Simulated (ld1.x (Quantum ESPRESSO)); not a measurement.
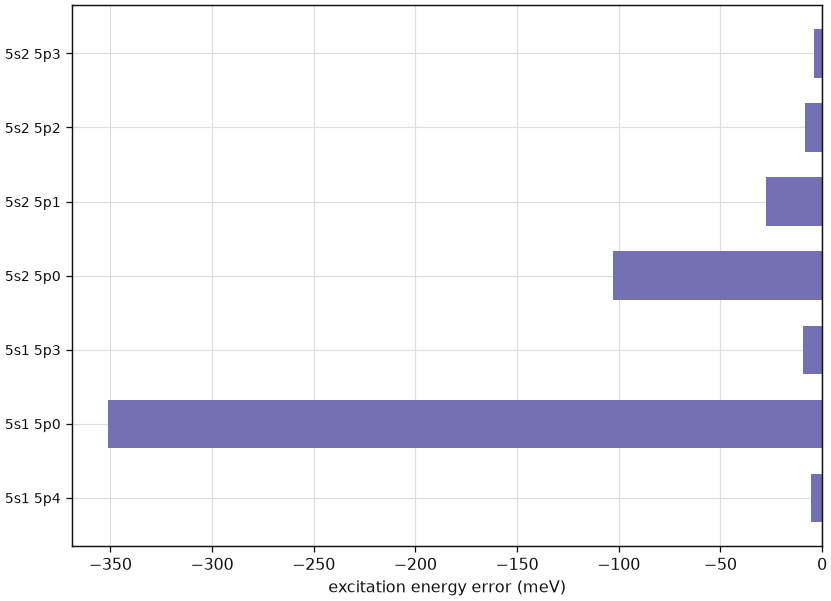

Figure 1. Errors, all-electron minus pseudo, of the energies of valence configurations relative to the unpolarised reference 5s1.5 5p3.5.

- Worst configuration: 5s1 5p0 (charge +4): the error is -351 meV on an all-electron energy of +89.09 eV relative to the reference, or 0.39 %.
- Configurations within 10 meV and within 50 meV: 4 and 5 of 7.

## Sb: pseudopotential generation (part 1 of 2)

- system: antimony (Sb, Z = 51), core [Kr] 4d10, reference valence 5s1.5 5p3.5, valence charge 5.
- method: TM potential, PBEsol, scalar-relativistic, made with ld1.x (Quantum ESPRESSO) 7.5

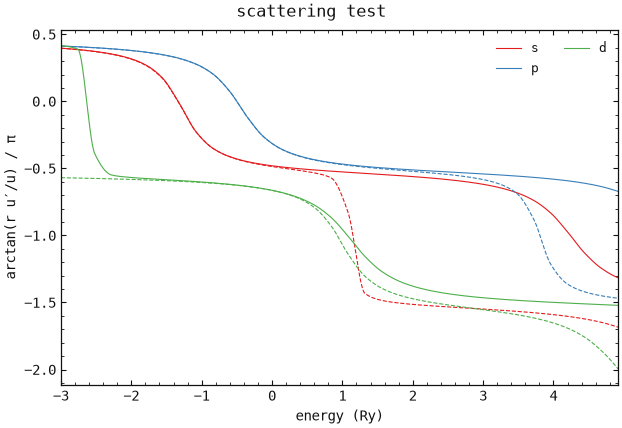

Figure 2. Unwrapped phase arctan(r u′/u) in units of π against energy, all-electron (solid) and pseudo (dashed); the pseudo phase is matched to the all-electron one at the reference energy. Here u = r R(r). A near-vertical step is a level narrower than the spacing of the points behind the curves.

- First channel to depart above its reference energy: the d channel: its phase error passes 0.05 rad 0.6 Ry above its reference energy, against 1.5 Ry for s.
- Range over which the phases agree within 0.05 rad: s: up to about 0.5 Ry; p: up to about 2.3 Ry; d: between about -2.0 and 0.6 Ry.

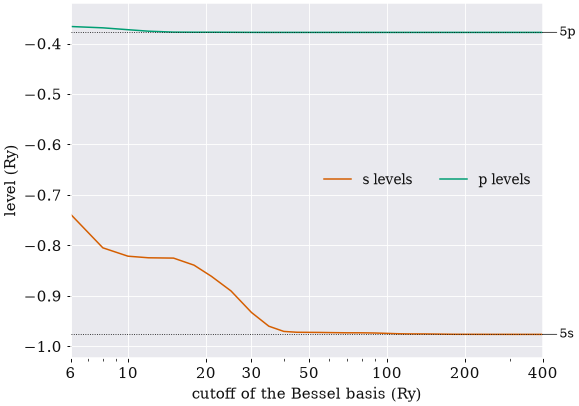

Figure 3. The pseudo-atom Hamiltonian at the reference potential is diagonalised in spherical Bessel functions (20 bohr box) up to the cutoff. Curves: the lowest levels of each channel that holds a bound state. Dotted lines: the all-electron valence levels.

- Ghost states: no ghost state below the valence levels in the s, p, d, f channels. The curves of the valence states settle on the dotted lines.
- All-electron valence levels: 5s: -0.98 Ry; 5p: -0.38 Ry.

Input and output of the run follow.

## Input
```
 &input
   title='Sb', zed=51., rel=1, dft='PBESOL', iswitch=3,
   config='[Kr] 4d10 5s1.5 5p3.5 5d-2',
   nld=3, rlderiv=2.55, eminld=-3.0, emaxld=5.0, deld=0.02
 /
 &inputp
   pseudotype=2, tm=.true., lloc=-1, rcloc=2.20,
   nlcc=.true., rcore=1.30,
   file_pseudopw='Sb.UPF', file_wfcaegen='ae.wfc', file_wfcncgen='nc.wfc', file_beta='beta', file_chi='chi'
 /
3
5S  1  0   1.50   0.00  1.40  1.40  0.0
5P  2  1   3.50   0.00  2.15  2.15  0.0
5D  3  2  -2.00  -0.05  2.35  2.35  0.0
 &test
   configts(1)='5s1.5 5p3.5'
 /
```

## Input of the test run
```
 &input
   title='Sb', zed=51., rel=1, dft='PBESOL', iswitch=2,
   config='[Kr] 4d10 5s1.5 5p3.5 5d-2'
 /
 &test
   file_pseudo='Sb.UPF', nconf=8,
   configts(1)='5s1.5 5p3.5',
   configts(2)='5s2 5p3',
   configts(3)='5s2 5p2',
   configts(4)='5s2 5p1',
   configts(5)='5s2 5p0',
   configts(6)='5s1 5p3',
   configts(7)='5s1 5p0',
   configts(8)='5s1 5p4'
 /
```

Launched with:
```bash
ld1.x < Sb.in > Sb.out
```

## Output
```
     Program LD1 v.7.5
     --------------------------- All-electron run ----------------------------

     Sb
     scalar relativistic calculation

     atomic number is 51.00
     dft =PBESOL   lsd =0 sic =0 latt =0  beta=0.20 tr2=1.0E-14
     Exchange-correlation= PBESOL
                           (   1   4  10   8   0   0   0)
     mesh =1243 r(mesh) =  98.80758 a.u. xmin = -7.00 dx = 0.01250
     1 Ry =  13.60569312 eV, c = 137.03599908

     n l     nl                  e(Ry)          e(Ha)          e(eV)
     1 0     1S 1( 2.00)     -2226.3404     -1113.1702    -30290.9044
     2 0     2S 1( 2.00)      -338.8480      -169.4240     -4610.2615
     2 1     2P 1( 6.00)      -304.2545      -152.1272     -4139.5931
     3 0     3S 1( 2.00)       -66.4578       -33.2289      -904.2039
     3 1     3P 1( 6.00)       -55.1831       -27.5915      -750.8040
     4 0     4S 1( 2.00)       -10.9779        -5.4890      -149.3624
     4 1     4P 1( 6.00)        -7.5239        -3.7620      -102.3685
     3 2     3D 1(10.00)       -37.9670       -18.9835      -516.5678
     4 2     4D 1(10.00)        -2.5107        -1.2553       -34.1593
     5 0     5S 1( 1.50)        -0.9763        -0.4881       -13.2832
     5 1     5P 1( 3.50)        -0.3778        -0.1889        -5.1400

     final scf error:  7.7E-15 reached in  25 iterations

     Etot =  -12956.962400 Ry,   -6478.481200 Ha, -176288.454225 eV

     Ekin =   13550.760973 Ry,    6775.380487 Ha,  184367.495383 eV
     Encl =  -31340.947287 Ry,  -15670.473643 Ha, -426415.310967 eV
     Eh   =    5167.674145 Ry,    2583.837072 Ha,   70309.788576 eV
     Exc  =    -334.450232 Ry,    -167.225116 Ha,   -4550.427218 eV

     normalization and overlap integrals

     s(1S/1S) =  1.000000  <r> =   0.0284  <r2> =    0.0011  r(max) =   0.0184
     s(2S/2S) =  1.000000  <r> =   0.1227  <r2> =    0.0177  r(max) =   0.1034
     s(2P/2P) =  1.000000  <r> =   0.1071  <r2> =    0.0140  r(max) =   0.0826
     s(3S/3S) =  1.000000  <r> =   0.3308  <r2> =    0.1251  r(max) =   0.2991
     s(3P/3P) =  1.000000  <r> =   0.3289  <r2> =    0.1255  r(max) =   0.2918
     s(4S/4S) =  1.000000  <r> =   0.7908  <r2> =    0.7073  r(max) =   0.7266
     s(4P/4P) =  1.000000  <r> =   0.8523  <r2> =    0.8294  r(max) =   0.7639
     s(3D/3D) =  1.000000  <r> =   0.3055  <r2> =    0.1107  r(max) =   0.2449
     s(4D/4D) =  1.000000  <r> =   1.0296  <r2> =    1.2530  r(max) =   0.8442
     s(5S/5S) =  1.000000  <r> =   2.2108  <r2> =    5.5639  r(max) =   1.8789
     s(5P/5P) =  1.000000  <r> =   2.8695  <r2> =    9.5665  r(max) =   2.3237

     ------------------------ End of All-electron run ------------------------

     --------------------- Generating NC pseudopotential ---------------------

      Generating local potential from pseudized AE potential:
      Matching radius rcloc =   2.2000

      Local pseudo, rcloc= 2.210 Estimated cut-off energy=     5.07 Ry

      Computing core charge for nlcc:

       r > 1.31 : true rho core
       r < 1.31 : rho core = a sin(br)/r    a=  13.11  b=   2.01

      Integrated core pseudo-charge :  11.78

      Wfc   5S  rcut= 1.409  Using Troullier-Martins method

      Wfc   5P  rcut= 2.156  Using Troullier-Martins method

      Wfc   5D  rcut= 2.324  Using Troullier-Martins method

     ------------------- End of pseudopotential generation -------------------

     --------------------------- All-electron run ----------------------------

     Sb
     scalar relativistic calculation

     atomic number is 51.00
     dft =PBESOL   lsd =0 sic =0 latt =0  beta=0.20 tr2=1.0E-14
     Exchange-correlation= PBESOL
                           (   1   4  10   8   0   0   0)
     mesh =1243 r(mesh) =  98.80758 a.u. xmin = -7.00 dx = 0.01250
     1 Ry =  13.60569312 eV, c = 137.03599908

     n l     nl                  e(Ry)          e(Ha)          e(eV)
     1 0     1S 1( 2.00)     -2226.3404     -1113.1702    -30290.9044
     2 0     2S 1( 2.00)      -338.8480      -169.4240     -4610.2615
     2 1     2P 1( 6.00)      -304.2545      -152.1272     -4139.5931
     3 0     3S 1( 2.00)       -66.4578       -33.2289      -904.2039
     3 1     3P 1( 6.00)       -55.1831       -27.5915      -750.8040
     4 0     4S 1( 2.00)       -10.9779        -5.4890      -149.3624
     4 1     4P 1( 6.00)        -7.5239        -3.7620      -102.3685
     3 2     3D 1(10.00)       -37.9670       -18.9835      -516.5678
     4 2     4D 1(10.00)        -2.5107        -1.2553       -34.1593
     5 0     5S 1( 1.50)        -0.9763        -0.4881       -13.2832
     5 1     5P 1( 3.50)        -0.3778        -0.1889        -5.1400

     final scf error:  7.7E-15 reached in  25 iterations

     Etot =  -12956.962400 Ry,   -6478.481200 Ha, -176288.454225 eV

     Ekin =   13550.760973 Ry,    6775.380487 Ha,  184367.495383 eV
     Encl =  -31340.947287 Ry,  -15670.473643 Ha, -426415.310967 eV
     Eh   =    5167.674145 Ry,    2583.837072 Ha,   70309.788576 eV
     Exc  =    -334.450232 Ry,    -167.225116 Ha,   -4550.427218 eV

     normalization and overlap integrals

     s(1S/1S) =  1.000000  <r> =   0.0284  <r2> =    0.0011  r(max) =   0.0184
     s(2S/2S) =  1.000000  <r> =   0.1227  <r2> =    0.0177  r(max) =   0.1034
     s(2P/2P) =  1.000000  <r> =   0.1071  <r2> =    0.0140  r(max) =   0.0826
     s(3S/3S) =  1.000000  <r> =   0.3308  <r2> =    0.1251  r(max) =   0.2991
     s(3P/3P) =  1.000000  <r> =   0.3289  <r2> =    0.1255  r(max) =   0.2918
     s(4S/4S) =  1.000000  <r> =   0.7908  <r2> =    0.7073  r(max) =   0.7266
     s(4P/4P) =  1.000000  <r> =   0.8523  <r2> =    0.8294  r(max) =   0.7639
     s(3D/3D) =  1.000000  <r> =   0.3055  <r2> =    0.1107  r(max) =   0.2449
     s(4D/4D) =  1.000000  <r> =   1.0296  <r2> =    1.2530  r(max) =   0.8442
     s(5S/5S) =  1.000000  <r> =   2.2108  <r2> =    5.5639  r(max) =   1.8789
     s(5P/5P) =  1.000000  <r> =   2.8695  <r2> =    9.5665  r(max) =   2.3237

     ------------------------ End of All-electron run ------------------------

     Computing logarithmic derivative in   2.55217
     Computing logarithmic derivative in   2.55217
     Computing the partial wave expansion
     R is outside the sphere for l=    0 j= 0.00
     R is outside the sphere for l=    1 j= 0.00
     R is outside the sphere for l=    2 j= 0.00

     ---------------------- Testing the pseudopotential ----------------------

     Sb
     scalar relativistic calculation

     atomic number is 51.00   valence charge is  5.00
     dft =PBESOL   lsd =0 sic =0 latt =0  beta=0.20 tr2=1.0E-14
     mesh =1243 r(mesh) =  98.80758 xmin = -7.00 dx = 0.01250

     n l     nl             e AE (Ry)        e PS (Ry)    De AE-PS (Ry)
     1 0     5S   1( 1.50)       -0.97630       -0.97628       -0.00001
     2 1     5P   1( 3.50)       -0.37778       -0.37778        0.00000

     eps = 8.2E-16  iter =  5

     Etot =  -12956.962400 Ry,   -6478.481200 Ha, -176288.454225 eV
     Etotps =   -28.215698 Ry,     -14.107849 Ha,    -383.894133 eV

     Ekin =       3.685355 Ry,       1.842677 Ha,      50.141809 eV
     Encl =     -21.242199 Ry,     -10.621100 Ha,    -289.014846 eV
     Ehrt =       8.461294 Ry,       4.230647 Ha,     115.121774 eV
     Ecxc =     -20.798607 Ry,     -10.399303 Ha,    -282.979460 eV
     (Ecc =     -17.514805 Ry,      -8.757402 Ha,    -238.301057 eV)
     Epseu=       1.678458 Ry,       0.839229 Ha,      22.836590 eV

     ---------------------- End of pseudopotential test ----------------------
```

## Output of the test run (extracts)
```
     ---------------------- Testing the pseudopotential ----------------------

     Sb
     scalar relativistic calculation

     atomic number is 51.00   valence charge is  5.00
     dft =PBESOL   lsd =0 sic =0 latt =0  beta=0.20 tr2=1.0E-14
     mesh =1243 r(mesh) =  98.80758 xmin = -7.00 dx = 0.01250

     n l     nl             e AE (Ry)        e PS (Ry)    De AE-PS (Ry)
     1 0     5S   1( 1.50)       -0.97630       -0.97628       -0.00001
     2 1     5P   1( 3.50)       -0.37778       -0.37778        0.00000

     eps = 7.0E-15  iter =  4

     Etot =  -12956.962400 Ry,   -6478.481200 Ha, -176288.454225 eV
     Etotps =   -28.215698 Ry,     -14.107849 Ha,    -383.894123 eV

     Ekin =       3.685356 Ry,       1.842678 Ha,      50.141819 eV
     Encl =     -21.242199 Ry,     -10.621100 Ha,    -289.014844 eV
     Ehrt =       8.461294 Ry,       4.230647 Ha,     115.121771 eV
     Ecxc =     -20.798607 Ry,     -10.399303 Ha,    -282.979459 eV
     (Ecc =     -17.514805 Ry,      -8.757402 Ha,    -238.301057 eV)
     Epseu=       1.678458 Ry,       0.839229 Ha,      22.836590 eV

     ---------------------- End of pseudopotential test ----------------------

     ---------------------- Testing the pseudopotential ----------------------

     Sb
     scalar relativistic calculation

     atomic number is 51.00   valence charge is  5.00
     dft =PBESOL   lsd =0 sic =0 latt =0  beta=0.20 tr2=1.0E-14
     mesh =1243 r(mesh) =  98.80758 xmin = -7.00 dx = 0.01250

     n l     nl             e AE (Ry)        e PS (Ry)    De AE-PS (Ry)
     1 0     5S   1( 2.00)       -0.94636       -0.94522       -0.00114
     2 1     5P   1( 3.00)       -0.35604       -0.35616        0.00012

     eps = 1.4E-15  iter =  9

     Etot =  -12957.259597 Ry,   -6478.629799 Ha, -176292.497798 eV
     Etotps =   -28.512590 Ry,     -14.256295 Ha,    -387.933549 eV
     dEtot_ae =      -0.297197 Ry
     dEtot_ps =      -0.296892 Ry,   Delta E=      -0.000305 Ry

     Ekin =       3.648294 Ry,       1.824147 Ha,      49.637568 eV
     Encl =     -21.553063 Ry,     -10.776532 Ha,    -293.244364 eV
     Ehrt =       8.585869 Ry,       4.292935 Ha,     116.816702 eV
     Ecxc =     -20.876276 Ry,     -10.438138 Ha,    -284.036204 eV
     (Ecc =     -17.514805 Ry,      -8.757402 Ha,    -238.301057 eV)
     Epseu=       1.682586 Ry,       0.841293 Ha,      22.892750 eV

     ---------------------- End of pseudopotential test ----------------------

     ---------------------- Testing the pseudopotential ----------------------

     Sb
     scalar relativistic calculation

     atomic number is 51.00   valence charge is  5.00
     dft =PBESOL   lsd =0 sic =0 latt =0  beta=0.20 tr2=1.0E-14
     mesh =1243 r(mesh) =  98.80758 xmin = -7.00 dx = 0.01250

     n l     nl             e AE (Ry)        e PS (Ry)    De AE-PS (Ry)
     1 0     5S   1( 2.00)       -1.52208       -1.52092       -0.00116
     2 1     5P   1( 2.00)       -0.88420       -0.88455        0.00034

     eps = 8.8E-15  iter =  9

     Etot =  -12956.646314 Ry,   -6478.323157 Ha, -176284.153655 eV
     Etotps =   -27.898999 Ry,     -13.949499 Ha,    -379.585214 eV
     dEtot_ae =       0.316086 Ry
     dEtot_ps =       0.316699 Ry,   Delta E=      -0.000613 Ry

     Ekin =       3.325603 Ry,       1.662802 Ha,      45.247141 eV
     Encl =     -18.416195 Ry,      -9.208098 Ha,    -250.565102 eV
     Ehrt =       5.984043 Ry,       2.992021 Ha,      81.417048 eV
     Ecxc =     -20.410377 Ry,     -10.205188 Ha,    -277.697321 eV
     (Ecc =     -17.514805 Ry,      -8.757402 Ha,    -238.301057 eV)
     Epseu=       1.617927 Ry,       0.808964 Ha,      22.013021 eV

     ---------------------- End of pseudopotential test ----------------------
```

(Continued in part 2.) Outcome of the run: generated.

Cost: the calculation behind this took 1.8 s on one thread (processor not recorded).
